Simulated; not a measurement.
Single-point calculation, with input and output: CuO

The run: single-point calculation of CuO (2 atoms in the cell). Method and program: DFT, PBE, plane waves, PAW, spin-polarised.

The structure was made by a generator, so it may or may not be a known phase. Figures and captions count atoms from 1; the log counts them from 0 in places.

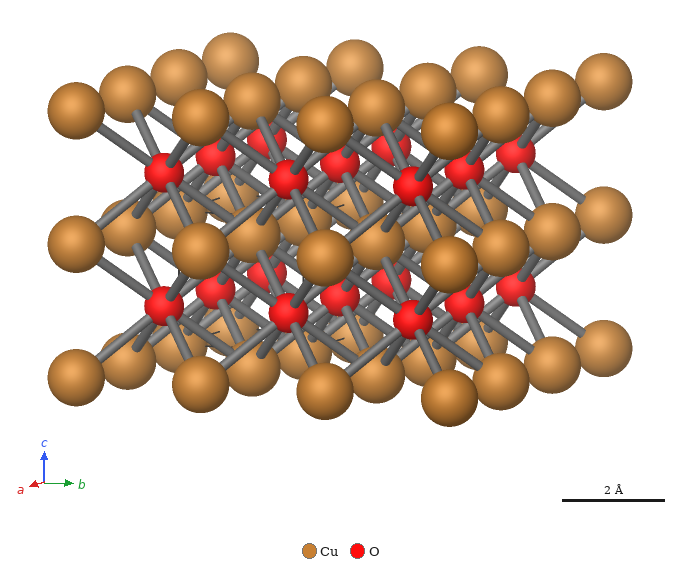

Figure 1. The structure (ball-and-stick view of the cell of the calculation, repeated 3 × 3 × 2, seen slightly off an axis). An atom can appear more than once, as a periodic image.

Input file:
```yaml
crystal:
  lattice:
    - [2.6459131788, 0.0, 0.0]
    - [0.0, 2.6459131788, 0.0]
    - [0.0, 0.0, 2.6459131788]
  atoms:
    - { symbol: Cu, position: [0.0, 0.0, 0.0], spin: 0.52 }
    - { symbol: O, position: [0.5, 0.5, 0.5], spin: 0.6 }
basis:
  ecutwfc: 420
kpoints:
  mp_grid: { grid: [20, 20, 20] }
hamiltonian:
  xc: pbe
scf:
  occupations: { method: methfessel_paxton, width: 0.15 }
output:
  forces: true
  eigenvalues: true
  stress: true
magnetization:
  spin_polarized: true
```

Hardware: 1 thread of Arm Neoverse V1, 24 GiB of memory available, shared host.

Launch command:
```bash
dft run input.yaml --threads 1 --pin off --max-ram 2560MiB --backend cpu --events-out ev --progress --plain --runs-dir out
```

The program's output:
```
Engine: dft, aarch64-unknown-linux-gnu
Pseudopotentials: kind: paw
Pseudopotential: Cu, paw, valence charge 19, recommended cutoff 420 eV (normal), Cu.paw
Pseudopotential: O, paw, valence charge 6, recommended cutoff 420 eV (normal), O.paw
Functional definition: PBE
  parameter kappa = 0.804
  parameter beta = 0.06672455060314922
  exchange = pbe_x(kappa = kappa, mu = beta*pi^2/3)
  correlation = pbe_c(beta = beta)
Crystal: 2 atoms, lattice volume = 18.524 Å³
Basis set: ecut = 420 eV, 365 PW (Γ), exchange–correlation on 36×36×36 points (8 copies of the dense FFT grid, shifted against one another)
Bands: 18, of which v1, the nominal top of the filled ones, is band 13 counted from 1 (12 counted from 0)
Symmetry: 48 space group operations
Space group: Pm-3m (ITA 221), of the structure as read, at distance tolerance 2.6e-5 Å
Magnetic group: BNS 221.92 (UNI 1594), of the structure as read, at distance tolerance 2.6e-5 Å
k-points: 286 of 8000
Non-local potential: Cu, projectors of the file, l = 0: 3, l = 1: 2, l = 2: 3, l = 3: 1
Non-local potential: O, projectors of the file, l = 0: 2, l = 1: 2, l = 2: 1
PAW form: soft (Blöchl's): semilocal exchange-correlation on the pseudo side does not see the compensation charge
PAW one-centre angular grid: Cu, 590 points (default); XC on 64 Gauss nodes
PAW one-centre angular grid: O, 110 points (default); XC on 64 Gauss nodes
Initial density: superposition of atomic densities (chi_scale 0.1, normalization cell, long waves kept (reshape's long-wave potential 0.00 eV rms))
Starting moments: Σ|m| = 1.12 μB on 2 of 2 sites
Initial wavefunctions: pseudopotential atomic-orbital guess
Functional: x = pbe(κ = 0.804, μ = 0.2195149727645171), c = pbe(β = 0.06672455060314922)
SCF iter   1: F=—  HF=-7190.126218 eV  |F-HF|=—  |Δ(HF+E_count)|=         —  Δρ=7.40e-2 (↑3.05e-2 ↓7.40e-2)  dr2=1.47e0  dr2_m=9.94e-2  M=0.957 μB ∫|m|=0.997 μB  β_m=0.30  ethr=3.10e-3  ⟨swp⟩=4.6  Hψ=42112  notcnv=0
preconditioner: auto → none  [metal: Δε(μ)=0.023 eV  Ē_g=16.678 eV  σ=0.150 eV  W_gap=0.13  n_scr=6 (ndim 8)  ℏωp=35.6 eV  f_vac=0.000  D(μ)=0.77/eV (n_scr^D=6)  sad-step TF]
SCF iter   2: F=—  HF=-7189.940882 eV  |F-HF|=—  |Δ(HF+E_count)|=   1.85e-1  S|Δr|=    0.00e0  Δρ=2.68e-2 (↑1.28e-2 ↓2.68e-2)  dr2=6.90e-2  dr2_m=1.60e-2  M=0.965 μB ∫|m|=1.017 μB  β_m=0.30  ethr=3.10e-3  ⟨swp⟩=2.3  Hψ=18319  notcnv=0  defer=581
spin-set hold released at iteration 2 (site moments show no strong build): the magnetisation degrees of freedom join the quasi-Newton model from the next iteration; the mixer history was kept
SCF iter   3: F=—  HF=-7189.972457 eV  |F-HF|=—  |Δ(HF+E_count)|=   3.16e-2  S|Δr|=    0.00e0  Δρ=1.43e-2 (↑8.59e-3 ↓1.43e-2)  dr2=1.11e-2  dr2_m=9.26e-3  M=0.987 μB ∫|m|=1.045 μB  β_m=0.28  ethr=2.76e-4  ⟨swp⟩=2.0  Hψ=19420  notcnv=0  defer=564
SCF iter   4: F=—  HF=-7190.019406 eV  |F-HF|=—  |Δ(HF+E_count)|=   4.69e-2  S|Δr|=    0.00e0  Δρ=1.42e-2 (↑5.12e-3 ↓1.42e-2)  dr2=1.88e-2  dr2_m=1.02e-2  M=0.998 μB ∫|m|=1.068 μB  β_m=0.27  ethr=4.42e-5  ⟨swp⟩=2.0  Hψ=14408  notcnv=0  defer=563
SCF iter   5: F=—  HF=-7190.037127 eV  |F-HF|=—  |Δ(HF+E_count)|=   1.77e-2  S|Δr|=    0.00e0  Δρ=5.88e-3 (↑3.20e-3 ↓5.88e-3)  dr2=2.29e-3  dr2_m=1.97e-3  M=1.007 μB ∫|m|=1.084 μB  β_m=0.52  ethr=4.42e-5  ⟨swp⟩=2.0  Hψ=14234  notcnv=0  defer=561
SCF iter   6: F=—  HF=-7190.044719 eV  |F-HF|=—  |Δ(HF+E_count)|=   7.59e-3  S|Δr|=    0.00e0  Δρ=7.34e-4 (↑7.34e-4 ↓5.02e-4)  dr2=2.48e-5  dr2_m=4.76e-5  M=1.013 μB ∫|m|=1.103 μB  β_m=0.59  ethr=9.15e-6  ⟨swp⟩=2.0  Hψ=17525  notcnv=0  defer=553
SCF iter   7: F=—  HF=-7190.044867 eV  |F-HF|=—  |Δ(HF+E_count)|=   1.47e-4  S|Δr|=    0.00e0  Δρ=8.45e-4 (↑3.36e-4 ↓8.45e-4)  dr2=1.05e-4  dr2_m=4.22e-5  M=1.013 μB ∫|m|=1.103 μB  β_m=0.59  ethr=9.93e-8  ⟨swp⟩=2.0  Hψ=16965  notcnv=0  defer=551
SCF iter   8: F=—  HF=-7190.044871 eV  |F-HF|=—  |Δ(HF+E_count)|=   3.78e-6  S|Δr|=    0.00e0  Δρ=1.37e-4 (↑1.37e-4 ↓1.36e-4)  dr2=1.27e-6  dr2_m=2.88e-6  M=1.013 μB ∫|m|=1.105 μB  β_m=0.79  ethr=9.93e-8  ⟨swp⟩=2.0  Hψ=14005  notcnv=0  defer=551
SCF iter   9: F=—  HF=-7190.044871 eV  |F-HF|=—  |Δ(HF+E_count)|=   7.97e-7  S|Δr|=    0.00e0  Δρ=5.78e-5 (↑3.55e-5 ↓5.78e-5)  dr2=3.89e-7  dr2_m=2.91e-7  M=1.013 μB ∫|m|=1.106 μB  β_m=0.86  ethr=5.07e-9  ⟨swp⟩=2.2  Hψ=13756  notcnv=0  defer=551
SCF iter  10: F=-7190.044871 eV  HF=-7190.044871 eV  |F-HF|=6.15e-9  |Δ(HF+E_count)|=   5.76e-8  S|Δr|=    0.00e0  Δρ=6.97e-6 (↑1.55e-6 ↓6.97e-6)  dr2=7.13e-9  dr2_m=2.40e-9  M=1.013 μB ∫|m|=1.106 μB  ethr=4.00e-10  ⟨swp⟩=6.2  Hψ=40855  notcnv=0
SCF 1 converged in 10 iterations: F = -7190.044871 eV  dr2 = 7.13e-9
  greatest PAW one-centre occupation: 1.000 electrons in one spin orbital (limit 2), on the Cu atom at site 0 (counted from 0), in its partial waves of l = 0
```

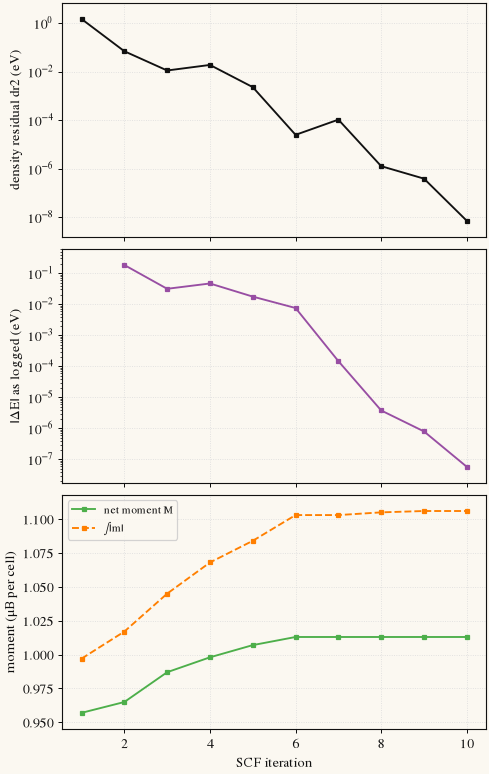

Figure 2. Convergence of the self-consistent field: density residual dr2, size of the energy change and magnetic moment against the SCF iteration. The residual comes down, with one marked jump up, by a factor of about 4, at step 7. The net moment stays at 1.0 μB per cell.

```
this state was not tested for a lower state beside it, because cold or Methfessel-Paxton smearing, or corrected tetrahedra, fill the levels in a way that the test cannot read (fill_not_monotonic; see scf.lower_state_search)
SCF converged after 10 iterations
Magnetization: 1.0126 μB (13.0063 up, 11.9937 down)
Absolute magnetization: 1.1040 μB (∫|ρ↑−ρ↓|, with the PAW one-centre terms)
Spin contamination: 0.0042 ħ² per cell (⟨S²⟩ above its minimum at these occupations)
Per-site moments (μB) at R_I (Å): [(0.48780827961266326, 0.9452140619826455), (0.5582720738124115, 0.9452140619826455)]
Free energy (F): -7190.044871 eV
Harris-Foulkes:  -7190.044871 eV  (|F-HF|=6.15e-9)
Internal energy: -7190.047657 eV  (E = F + TS)
E sigma→0 (E₀):  -7190.045568 eV
Entropy (-TS):   0.002786 eV (1.393 meV/atom)
Fermi energy:    13.332971 eV
--- Per-component energies (eV) ---
  E_band       = -382.703207
  E_kinetic    = 469.876199
  E_local      = -4517.952537  (includes V_loc(G=0)·N_el)
  E_nonlocal   = 446.040483
  E_hartree    = 1960.960669
  E_xc         = -160.908046
  E_vxc        = -206.526941  (∫ρ·V_xc dr)
  E_paw        = -1825.456977  (= ΣΔE_a)
  E_vpaw       = -496.059303  (= ΣTr[D̂ρ^β])
  E_aug_tail   = 0.002693  (compensation charges beyond the density's cutoff)
  E_ewald      = -3562.610142
  E_smearing   = 0.002786  (= −TS)
  E_closure    = -0.000000  (closes the sum)
  Σ components = -7190.044871   (vs F -7190.044871, Δ=0.00e0)
--- Forces (eV/Å), atoms counted from 1 ---
  atom   1  Cu    -0.00000000     0.00000000     0.00000000
  atom   2  O      0.00000000    -0.00000000     0.00000000
  max |Σ_I F_I| component: 1.01e-29 eV/Å
--- Stress (GPa, compression-positive) ---
        0.076754      -0.000000       0.000000
        0.000000       0.076754       0.000000
       -0.000000       0.000000       0.076754
  P = ⅓ Tr σ = 0.0768 GPa (0.768 kbar)
--- Band table (eV; the first three rows and the last of 572) ---
  k-point 0 ↑: bands = ["-98.9606", "-56.3235", "-56.3235", "-56.3235", "-6.2747", "10.0743", "10.0743", "11.0326", "11.0326", "11.0326", "11.4923", "11.4923", "11.4923", "13.8006", "28.9120", "28.9120", "32.5547", "32.5547"]
  k-point 1 ↑: bands = ["-98.9605", "-56.3245", "-56.3235", "-56.3235", "-6.2512", "9.9797", "10.0802", "10.9179", "10.9179", "10.9222", "11.4937", "11.6159", "11.6159", "14.0119", "28.6636", "28.9386", "32.5220", "32.5220"]
  k-point 2 ↑: bands = ["-98.9603", "-56.3271", "-56.3233", "-56.3233", "-6.1822", "9.6038", "10.0975", "10.7112", "10.7112", "10.8217", "11.4976", "11.8489", "11.8489", "14.5104", "28.0355", "29.0186", "32.4239", "32.4239"]
  k-point 285 ↓: bands = ["-98.3152", "-55.7355", "-55.7355", "-55.7355", "-2.6661", "7.8792", "7.8792", "7.8792", "12.4520", "12.4520", "14.0787", "14.0787", "14.0787", "20.2452", "20.2452", "20.2452", "26.0930", "35.2675"]
```

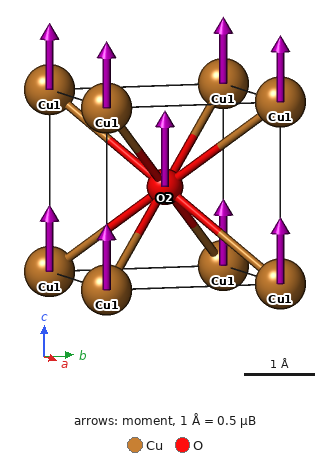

Figure 3. Magnetic moments of the sites as pink arrows (ball-and-stick view of the cell of the calculation, seen slightly off an axis; atoms are numbered from 1 in the order of the input); small moments hardly show. The run is collinear, so the axis drawn is arbitrary. Site moments: O2 (0.56 μB); Cu1 (0.49 μB). They are counted near the atoms and needn't add up to the moment of the cell.

Results in brief:

| quantity | value |
| --- | --- |
| outcome | converged |
| space group (tolerance 0.01 Å) | Pm-3m (221) |
| electrons treated | 25 |
| free energy | −7190.0449 eV |
| Fermi energy | 13.333 eV |
| gap on the k-point mesh | none (metallic) |
| net moment of the cell | 1.01 μB |
| integrated absolute moment | 1.10 μB |
| pressure | 0.08 GPa |
| largest force (length of the vector) | under 0.001 eV/Å |
| wall time | 13 s |
| peak memory | 0.41 GiB |

Remarks:

Settings chosen away from the usual ones: scf.occupations.method set to methfessel_paxton (from gaussian); scf.occupations.width set to 0.15 (from 0.1). The program warns: the state was not tested for a lower one.
